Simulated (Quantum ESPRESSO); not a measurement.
# AlGa3N4 (ordered alloy, x = 0.75, cubic ordering, run in its primitive cell, cell built by hand): band edges, effective masses and transport, part 6 of 7

Wanted: the gap, valleys, effective masses and constant-relaxation-time transport of AlGa3N4 (ordered alloy, x = 0.75, cubic ordering, run in its primitive cell, cell built by hand).

Quantum ESPRESSO 7.5; DFT PBEsol, scalar-relativistic, plane waves, GBRV ultrasoft pseudopotentials.

So far, gap on the ground-state mesh (eV): step 2 (a first look on a coarse mesh) 2.25; step 3 (relaxing the structure) 2.31. The relaxed cell has a = 4.467 Å (conventional setting).

The structure was built from a prototype and need not be the compound's stable phase.

**7. Effective masses**

The curvature is taken from levels at small steps around each extremum, in 13 directions and at two step lengths.

Contents of bands.in:

```
&CONTROL
  verbosity = 'high'
  calculation = 'bands'
  prefix      = 'x'
  outdir      = './tmp'
  pseudo_dir  = './pseudo'
/
&SYSTEM
  nbnd = 54
  ibrav       = 0
  nat         = 8
  ntyp        = 3
  ecutwfc     = 45.0
  ecutrho     = 270.0
  occupations = 'fixed'
/
&ELECTRONS
  diago_full_acc = .true.
  diago_thr_init = 1.0d-9
  conv_thr         = 1.0d-12
  mixing_beta      = 0.7
  electron_maxstep = 100
/
ATOMIC_SPECIES
 Ga     69.7230  Ga.upf
 Al     26.9815  Al.upf
 N      14.0070  N.upf
CELL_PARAMETERS angstrom
     4.466595020    0.000000000    0.000000000
     0.000000000    4.466595020    0.000000000
     0.000000000    0.000000000    4.466595020
ATOMIC_POSITIONS crystal
 Ga     0.000000000   0.000000000   0.500000000
 Ga     0.000000000   0.500000000   0.000000000
 Ga     0.500000000   0.000000000   0.000000000
 Al     0.500000000   0.500000000   0.500000000
 N      0.255080209   0.255080209   0.744919791
 N      0.255080209   0.744919791   0.255080209
 N      0.744919791   0.255080209   0.255080209
 N      0.744919791   0.744919791   0.744919791
K_POINTS crystal
 106
   0.000000000  0.000000000  0.000000000 1
   0.005687045  0.000000000  0.000000000 1
   0.000000000  0.005687045  0.000000000 1
   0.000000000  0.000000000  0.005687045 1
   0.004021348  0.004021348  0.000000000 1
   0.004021348 -0.004021348  0.000000000 1
   0.004021348  0.000000000  0.004021348 1
   0.004021348  0.000000000 -0.004021348 1
      [... 98 more points cut here ...]
```

The run is started by

```bash
$ OMP_NUM_THREADS=1 mpirun -n 4 pw.x -nk 4 -in bands.in > bands.out
```

The program printed:

```text
[banner, memory and clock lines left out]
Program PWSCF v.7.5

     Atomic positions and unit cell read from directory:
     ./tmp/x.save/

     Message from routine setup:
     using ibrav=0 with symmetry is DISCOURAGED, use correct ibrav instead

     G-vector sticks info

     bravais-lattice index     =            0
     lattice parameter (alat)  =       8.4406  a.u.
     unit-cell volume          =     601.3486 (a.u.)^3
     number of atoms/cell      =            8
     number of atomic types    =            3
     number of electrons       =        80.00
     number of Kohn-Sham states=           54
     kinetic-energy cutoff     =      45.0000  Ry
     charge density cutoff     =     270.0000  Ry
     Exchange-correlation= SLA  PW   PSX  PSC
                           (   1   4  10   8   0   0   0)

     celldm(1)=   8.440641  celldm(2)=   0.000000  celldm(3)=   0.000000
     celldm(4)=   0.000000  celldm(5)=   0.000000  celldm(6)=   0.000000

     crystal axes: (cart. coord. in units of alat)
               a(1) = (   1.000000   0.000000   0.000000 )
               a(2) = (   0.000000   1.000000   0.000000 )
               a(3) = (   0.000000   0.000000   1.000000 )

     reciprocal axes: (cart. coord. in units 2 pi/alat)
               b(1) = (  1.000000  0.000000  0.000000 )
               b(2) = (  0.000000  1.000000  0.000000 )
               b(3) = (  0.000000  0.000000  1.000000 )

     PseudoPot. # 1 for Ga read from file:
     ./pseudo/Ga.upf
     Pseudo is Ultrasoft + core correction, Zval = 19.0
     Using radial grid of  871 points,  6 beta functions with:
                l(1) =   0
                l(2) =   0
                l(3) =   1
                l(4) =   1
                l(5) =   2
                l(6) =   2
     Q(r) pseudized with  8 coefficients,  rinner =    1.250   1.250   1.250
                                                       1.250   1.250

     PseudoPot. # 2 for Al read from file:
     ./pseudo/Al.upf
     Pseudo is Ultrasoft + core correction, Zval =  3.0
     Using radial grid of  893 points,  3 beta functions with:
                l(1) =   0
                l(2) =   1
                l(3) =   2
     Q(r) pseudized with  8 coefficients,  rinner =    0.900   0.900   0.900
                                                       0.900   0.900

     PseudoPot. # 3 for N  read from file:
     ./pseudo/N.upf
     Pseudo is Ultrasoft + core correction, Zval =  5.0
     Using radial grid of  729 points,  4 beta functions with:
                l(1) =   0
                l(2) =   0
                l(3) =   1
                l(4) =   1
     Q(r) pseudized with  8 coefficients,  rinner =    0.900   0.900   0.900

     atomic species   valence    mass     pseudopotential
     Ga               19.00    69.72300     Ga( 1.00)
     Al                3.00    26.98150     Al( 1.00)
     N                 5.00    14.00700     N ( 1.00)

     24 Sym. Ops. (no inversion) found

   Cartesian axes

     site n.     atom                  positions (alat units)
         1        Ga     tau(   1) = (   0.0000000   0.0000000   0.5000000  )
         2        Ga     tau(   2) = (   0.0000000   0.5000000   0.0000000  )
         3        Ga     tau(   3) = (   0.5000000   0.0000000   0.0000000  )
         4        Al     tau(   4) = (   0.5000000   0.5000000   0.5000000  )
         5        N      tau(   5) = (   0.2550802   0.2550802   0.7449198  )
         6        N      tau(   6) = (   0.2550802   0.7449198   0.2550802  )
         7        N      tau(   7) = (   0.7449198   0.2550802   0.2550802  )
         8        N      tau(   8) = (   0.7449198   0.7449198   0.7449198  )

   Crystallographic axes

     site n.     atom                  positions (cryst. coord.)
         1        Ga     tau(   1) = (  0.0000000  0.0000000  0.5000000  )
         2        Ga     tau(   2) = (  0.0000000  0.5000000  0.0000000  )
         3        Ga     tau(   3) = (  0.5000000  0.0000000  0.0000000  )
         4        Al     tau(   4) = (  0.5000000  0.5000000  0.5000000  )
         5        N      tau(   5) = (  0.2550802  0.2550802  0.7449198  )
         6        N      tau(   6) = (  0.2550802  0.7449198  0.2550802  )
         7        N      tau(   7) = (  0.7449198  0.2550802  0.2550802  )
         8        N      tau(   8) = (  0.7449198  0.7449198  0.7449198  )

     number of k points=   106
                       cart. coord. in units 2pi/alat
        k(    1) = (   0.0000000   0.0000000   0.0000000), wk =   0.0188679
        k(    2) = (   0.0056870   0.0000000   0.0000000), wk =   0.0188679
        k(    3) = (   0.0000000   0.0056870   0.0000000), wk =   0.0188679
        k(    4) = (   0.0000000   0.0000000   0.0056870), wk =   0.0188679
        k(    5) = (   0.0040213   0.0040213   0.0000000), wk =   0.0188679
        k(    6) = (   0.0040213  -0.0040213   0.0000000), wk =   0.0188679
        [...]

                       cryst. coord.
        k(    1) = (   0.0000000   0.0000000   0.0000000), wk =   0.0188679
        k(    2) = (   0.0056870   0.0000000   0.0000000), wk =   0.0188679
        k(    3) = (   0.0000000   0.0056870   0.0000000), wk =   0.0188679
        k(    4) = (   0.0000000   0.0000000   0.0056870), wk =   0.0188679
        k(    5) = (   0.0040213   0.0040213   0.0000000), wk =   0.0188679
        k(    6) = (   0.0040213  -0.0040213   0.0000000), wk =   0.0188679
        [...]

     Dense  grid:    45025 G-vectors     FFT dimensions: (  45,  45,  45)

     Smooth grid:    24405 G-vectors     FFT dimensions: (  40,  40,  40)

     Dynamical RAM for                 wfc:       2.53 MB

     Dynamical RAM for     wfc (w. buffer):       2.53 MB

     Dynamical RAM for           str. fact:       2.06 MB

     Dynamical RAM for           local pot:       0.00 MB

     Dynamical RAM for          nlocal pot:       4.44 MB

     Dynamical RAM for                qrad:       3.96 MB

     Dynamical RAM for          rho,v,vnew:       4.15 MB

     Dynamical RAM for           G-vectors:       2.76 MB

     Dynamical RAM for          h,s,v(r/c):       0.53 MB

     Dynamical RAM for          <psi|beta>:       0.08 MB

     Dynamical RAM for                 psi:       5.05 MB

     Dynamical RAM for                hpsi:       5.05 MB

     Dynamical RAM for                spsi:       5.05 MB

     Dynamical RAM for      wfcinit/wfcrot:       5.12 MB

     Dynamical RAM for           addusdens:      33.15 MB

     The potential is recalculated from file :
     ./tmp/x.save/charge-density

     Starting wfcs are   56 randomized atomic wfcs

     Band Structure Calculation
     Davidson diagonalization with overlap

     Computing kpt #:     1  of    27 on this pool

     Computing kpt #:     2  of    27 on this pool

     Computing kpt #:     3  of    27 on this pool

     Computing kpt #:     4  of    27 on this pool

     Computing kpt #:     5  of    27 on this pool

     Computing kpt #:     6  of    27 on this pool

     Computing kpt #:     7  of    27 on this pool

     Computing kpt #:     8  of    27 on this pool

     Computing kpt #:     9  of    27 on this pool

     Computing kpt #:    10  of    27 on this pool

     Computing kpt #:    11  of    27 on this pool

     Computing kpt #:    12  of    27 on this pool

     Computing kpt #:    13  of    27 on this pool

     Computing kpt #:    14  of    27 on this pool

     Computing kpt #:    15  of    27 on this pool

     Computing kpt #:    16  of    27 on this pool

[...]
Computing kpt #:    20  of    27 on this pool

     Computing kpt #:    21  of    27 on this pool

     Computing kpt #:    22  of    27 on this pool

     Computing kpt #:    23  of    27 on this pool

     Computing kpt #:    24  of    27 on this pool

     Computing kpt #:    25  of    27 on this pool

     Computing kpt #:    26  of    27 on this pool

     Computing kpt #:    27  of    27 on this pool

     ethr =  1.00E-09,  avg # of iterations = 47.6

     End of band structure calculation

          k = 0.0000 0.0000 0.0000 (  3071 PWs)   bands (ev):

   -82.4690 -82.4690 -82.4690 -82.4577 -82.4577 -82.4577 -82.4570 -82.4570
   -82.4570  -5.8764  -4.5671  -4.5671  -4.5671  -3.2979  -3.2805  -3.2805
    -3.2805  -3.1989  -3.1989  -3.0590  -3.0590  -3.0590  -3.0171  -3.0171
    -2.9601  -1.5757  -1.5757  -1.5757   3.7296   3.7296   4.5115   7.3309
     7.3309   7.3309   7.3371   7.3371   7.3371   9.8273   9.8273   9.8273
    12.1338  13.1600  13.1600  13.1600  16.2671  16.2671  18.1583  20.5799
    20.5799  20.5799  21.8767  21.8767  22.1389  24.1767

          k = 0.0057 0.0000 0.0000 (  3071 PWs)   bands (ev):

   -82.4690 -82.4690 -82.4690 -82.4577 -82.4577 -82.4577 -82.4570 -82.4570
   -82.4570  -5.8763  -4.5672  -4.5671  -4.5671  -3.2979  -3.2805  -3.2805
    -3.2805  -3.1989  -3.1989  -3.0590  -3.0590  -3.0590  -3.0171  -3.0171
    -2.9601  -1.5760  -1.5756  -1.5756   3.7297   3.7300   4.5117   7.3306
     7.3307   7.3307   7.3367   7.3371   7.3371   9.8262   9.8271   9.8271
    12.1350  13.1603  13.1607  13.1607  16.2674  16.2677  18.1587  20.5792
    20.5802  20.5802  21.8764  21.8765  22.1386  24.1758

          k = 0.0000 0.0057 0.0000 (  3071 PWs)   bands (ev):

   -82.4690 -82.4690 -82.4690 -82.4577 -82.4577 -82.4577 -82.4570 -82.4570
   -82.4570  -5.8763  -4.5672  -4.5671  -4.5671  -3.2979  -3.2805  -3.2805
    -3.2805  -3.1989  -3.1989  -3.0590  -3.0590  -3.0590  -3.0171  -3.0171
    -2.9601  -1.5760  -1.5756  -1.5756   3.7297   3.7300   4.5117   7.3306
[...]
20.5802  20.5802  21.8764  21.8765  22.1386  24.1758

          k = 0.0000 0.0000 0.0057 (  3071 PWs)   bands (ev):

[...]
7.3307   7.3307   7.3367   7.3371   7.3371   9.8262   9.8271   9.8271
    12.1350  13.1603  13.1607  13.1607  16.2674  16.2677  18.1587  20.5792
    20.5802  20.5802  21.8764  21.8765  22.1386  24.1758

     [... levels at further points cut ...]
          k = 0.0123-0.0123-0.0123 (  3047 PWs)   bands (ev):

   -82.4689 -82.4689 -82.4688 -82.4577 -82.4574 -82.4574 -82.4569 -82.4569
   -82.4569  -5.8745  -4.5675  -4.5673  -4.5673  -3.2979  -3.2804  -3.2804
    -3.2800  -3.1987  -3.1987  -3.0594  -3.0594  -3.0592  -3.0172  -3.0172
    -2.9603  -1.5769  -1.5769  -1.5763   3.7334   3.7334   4.5145   7.3244
     7.3263   7.3263   7.3360   7.3360   7.3394   9.8074   9.8261   9.8261
    12.1503  13.1685  13.1687  13.1687  16.2734  16.2734  18.1633  20.5715
    20.5827  20.5827  21.8736  21.8736  22.1348  24.1685

     XML data file, pseudopotentials, collected wavefunctions
```

It took 62 s on 4 MPI ranks of Arm Neoverse V2, shared host; peak memory 0.09 GiB; 4.1 min of CPU time.

Numbers from this step:

| Quantity | Value |
| --- | --- |
| gap | 2.307 eV |
| least direct gap at the extrema | 2.307 eV |

Principal masses from central differences at 0.008 and 0.03 1/Å; none where several bands meet, where no mass tensor could be fitted or where the gap at the point is too small for a parabola; 0.04 and 0.08 1/Å away from Γ, extrapolated to zero step, since the plane-wave count jumps with k. Band extrema:

```
      band  point  k1  k2  k3  valleys in the zone  degeneracy  E - E_VBM (eV)  direct gap there (eV)  m1 (m_e)  m2 (m_e)  m3 (m_e)  DOS mass of one valley (m_e)  conductivity mass (m_e)  non-parabolicity (1/eV)
conduction      Γ   0   0   0                    1           1           2.307                  2.307     0.206     0.206     0.206                         0.206                    0.206                        -
   valence      Γ   0   0   0                    1           3               0                  2.307         -         -         -                             -                        -                        -
```

Cartesian directions of the cell. Directional masses, by row:

```csv
band,point,branch from the edge,offset from the edge (eV),m along 100 (m_e),m along 010 (m_e),m along 001 (m_e),m along 110 (m_e),m along 101 (m_e),m along 011 (m_e),m along 111 (m_e)
conduction,Γ,1,0,0.206,0.206,0.206,0.206,0.206,0.206,0.206
valence,Γ,1,0,1.1,1.1,1.1,17.7,17.7,17.7,2.93
valence,Γ,2,0,1.1,1.1,1.1,1.1,1.1,1.1,2.93
valence,Γ,3,0,0.213,0.213,0.213,0.18,0.18,0.18,0.171
```

The band alignment (eV, zero at the valence-band maximum):

```
              energy (eV)
conduction Γ         2.31
   valence Γ         0.00
   valence Γ         0.00
   valence Γ         0.00
```

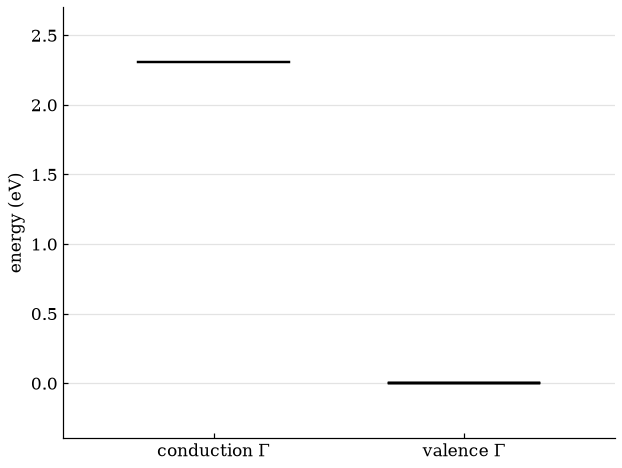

Band alignment.

The refined gap is 2.307 eV, within a few meV of the value on the ground-state mesh. The valence top is threefold here, which spin–orbit coupling would split.

[end of part 6 of 7]

[Launcher and loader lines and one remark on files are left out of these logs.]

[Logs are printed without paths, hosts, clocks, repeated set-up lines and the standing remarks that a program may print on its own settings, such as how far it seeks lower states.]

[Hosts, paths, dates, database ids (printed as entryN), source tags and the programs' standing remarks are cut or masked in the printed files.]
